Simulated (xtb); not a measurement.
# [TaOF5]2− (SMILES [O]=[Ta-2]([F])([F])([F])([F])[F]): GFN0-xTB

What is the vertical singlet–triplet gap of [TaOF5]2− at GFN0-xTB? 

Program for the calculation: xtb 6.7.1.

## 1. The molecule

[TaOF5]2−: 7 atoms, total charge -2, spin state singlet. SMILES: `[O]=[Ta-2]([F])([F])([F])([F])[F]`. The shape comes from GFN2-xTB, which is rough for such elements, and wasn't checked as a minimum.

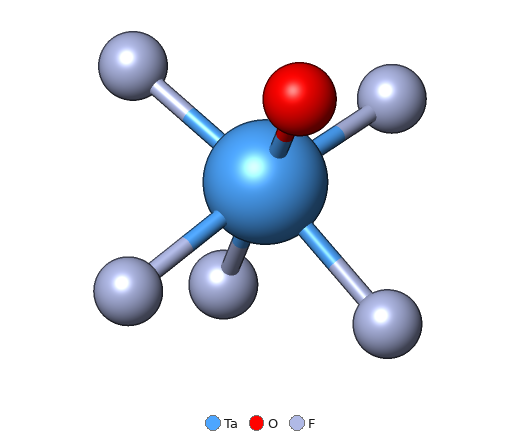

The structure, seen from a chosen angle (tantalum blue, oxygen red, fluorine light blue).

## 2. Energy and forces at GFN0-xTB

xtb.inp reads:

```
$chrg -2
$spin 0
$end
```

start.xyz reads:

```xyz
7
[TaOF5]2-
Ta    -0.002860    -0.001360     0.211990
O     -0.015550    -0.010090     1.922580
F      0.017480     0.009870    -1.908110
F      1.970080     0.005470    -0.039260
F     -1.971570    -0.003340    -0.074510
F     -0.004960     1.970540    -0.047760
F      0.007360    -1.971090    -0.064940
```

Launch:

```
xtb start.xyz --input xtb.inp --grad --gfn 0 | tee run.log
```

Output, cut to the lines that bear on the results:

```text
* xtb version 6.7.1
[...]
          :  # basis functions                  34          :
[...]
          :  # electrons                        48          :
[...]
 Zeroth order Hamiltonian       ...        0 min,  0.000 sec ( 13.594%)
[...]
         ::                     SUMMARY                     ::
         :::::::::::::::::::::::::::::::::::::::::::::::::::::
         :: total energy             -27.490156821670 Eh    ::
         :: gradient norm              0.031716599908 Eh/a0 ::
         :: HOMO-LUMO gap              3.712287177384 eV    ::
         ::.................................................::
         :: H0 energy                -25.175074531191 Eh    ::
         :: repulsion energy           0.027841938273 Eh    ::
         :: electrostat energy        -2.340816881765 Eh    ::
         :: -> Gsolv                   0.000000000000 Eh    ::
         ::    -> Gsasa                0.000000000000 Eh    ::
         ::    -> Gshift               0.000000000000 Eh    ::
         :: dispersion energy         -0.002107346988 Eh    ::
         :: short-range corr.         -0.000000000000 Eh    ::
         :: add. restraining           0.000000000000 Eh    ::
         :: total charge              -2.000000000000 e     ::
         :::::::::::::::::::::::::::::::::::::::::::::::::::::
[...]
        24        2.0000           -0.4311787             -11.7330 (HOMO)
        25                         -0.2947547              -8.0207 (LUMO)
[...]
     #   Z          covCN         q      C6AA      α(0)
     1  73 Ta       3.989     0.503   164.232    18.898
     2   8 O        0.722    -0.807    31.768     7.560
     3   9 F        0.643    -0.348    12.951     4.148
     4   9 F        0.656    -0.337    12.822     4.127
     5   9 F        0.656    -0.337    12.826     4.128
     6   9 F        0.656    -0.337    12.823     4.128
     7   9 F        0.656    -0.337    12.824     4.128
[...]
     #   Z sym  total        # sym  WBO       # sym  WBO       # sym  WBO
 ---------------------------------------------------------------------------
     1  73 Ta   3.810 --     2 O    1.273     7 F    0.529     4 F    0.529
                             6 F    0.529     5 F    0.529     3 F    0.422
     2   8 O    1.331 --     1 Ta   1.273
     3   9 F    0.458 --     1 Ta   0.422
     4   9 F    0.562 --     1 Ta   0.529
     5   9 F    0.562 --     1 Ta   0.529
     6   9 F    0.562 --     1 Ta   0.529
     7   9 F    0.562 --     1 Ta   0.529
 ---------------------------------------------------------------------------
[...]
          | TOTAL ENERGY              -27.490156821670 Eh   |
          | GRADIENT NORM               0.031716599908 Eh/α |
          | HOMO-LUMO GAP               3.712287177384 eV   |
           -------------------------------------------------
[...]
```

Standard error:

```text
normal termination of xtb
```

Wall time 0.025 s (1 thread of Intel Xeon 6975P-C (Granite Rapids), shared host).

## 3. The triplet at the same level

in.coord reads:

```
$coord angs
    -0.0028600    -0.0013600     0.2119900  Ta
    -0.0155500    -0.0100900     1.9225800  O
     0.0174800     0.0098700    -1.9081100  F
     1.9700800     0.0054700    -0.0392600  F
    -1.9715700    -0.0033400    -0.0745100  F
    -0.0049600     1.9705400    -0.0477600  F
     0.0073600    -1.9710900    -0.0649400  F
$end
```

Launch:

```
xtb in.coord -c -2 --uhf 2 --gfn0 --grad | tee xtb.out
```

Output, cut to the lines that bear on the results:

```text
* xtb version 6.7.1
[...]
[WARNING] Please study the warnings concerning your input carefully
-1- prog_main_parseArguments: The use of '--gfn0' is discouraged, please use '--gfn 0' next time
########################################################################
[...]
          :  # basis functions                  34          :
[...]
          :  # electrons                        48          :
[...]
 Zeroth order Hamiltonian       ...        0 min,  0.000 sec ( 13.425%)
[...]
         ::                     SUMMARY                     ::
         :::::::::::::::::::::::::::::::::::::::::::::::::::::
         :: total energy             -27.353860962935 Eh    ::
         :: gradient norm              0.041571071392 Eh/a0 ::
         :: HOMO-LUMO gap              1.361021789306 eV    ::
         ::.................................................::
         :: H0 energy                -25.038778672456 Eh    ::
         :: repulsion energy           0.027841938273 Eh    ::
         :: electrostat energy        -2.340816881765 Eh    ::
         :: -> Gsolv                   0.000000000000 Eh    ::
         ::    -> Gsasa                0.000000000000 Eh    ::
         ::    -> Gshift               0.000000000000 Eh    ::
         :: dispersion energy         -0.002107346988 Eh    ::
         :: short-range corr.         -0.000000000000 Eh    ::
         :: add. restraining           0.000000000000 Eh    ::
         :: total charge              -2.000000000000 e     ::
         :::::::::::::::::::::::::::::::::::::::::::::::::::::
[...]
        25        1.0000           -0.2947547              -8.0207 (HOMO)
        26                         -0.2447381              -6.6597 (LUMO)
[...]
     #   Z          covCN         q      C6AA      α(0)
     1  73 Ta       3.989     0.503   164.232    18.898
     2   8 O        0.722    -0.807    31.768     7.560
     3   9 F        0.643    -0.348    12.951     4.148
     4   9 F        0.656    -0.337    12.822     4.127
     5   9 F        0.656    -0.337    12.826     4.128
     6   9 F        0.656    -0.337    12.823     4.128
     7   9 F        0.656    -0.337    12.824     4.128
[...]
          | TOTAL ENERGY              -27.353860962935 Eh   |
          | GRADIENT NORM               0.041571071392 Eh/α |
          | HOMO-LUMO GAP               1.361021789306 eV   |
           -------------------------------------------------
[...]
```

Standard error:

```text
normal termination of xtb
```

It took 0.025 s on 1 thread of Intel Xeon 6975P-C (Granite Rapids), shared host.

## 4. Summary of results

Level: GFN0-xTB.

| quantity | value |
| --- | --- |
| singlet: total energy | -27.49016 Eh |
| singlet: HOMO energy | -11.73 eV |
| singlet: LUMO energy | -8.02 eV |
| singlet: HOMO–LUMO gap | 3.71 eV |
| singlet: dispersion energy | -5.53 kJ/mol |
| singlet: largest force on an atom | 1.154 eV/Å |
| singlet: mean polarisability (D4 model) | 47.1 bohr³ |
| triplet: total energy | -27.35386 Eh |
| triplet: HOMO energy (partly filled) | -8.02 eV |
| triplet: LUMO energy | -6.66 eV |
| triplet: dispersion energy | -5.53 kJ/mol |
| triplet: largest force on an atom | 0.966 eV/Å |
| triplet: mean polarisability (D4 model) | 47.1 bohr³ |
| vertical energy of the triplet above the singlet | 3.709 eV |

The method runs without spin polarisation, so open shells lack the exchange term that lowers high spin: such gaps come out too high and can have the wrong sign. The largest force (singlet) is 1.15 eV/Å: the shape isn't a stationary point for this species at this level. At this shape the triplet lies 3.71 eV (86 kcal/mol) above the singlet. For an anion a state so high probably lies above electron detachment.
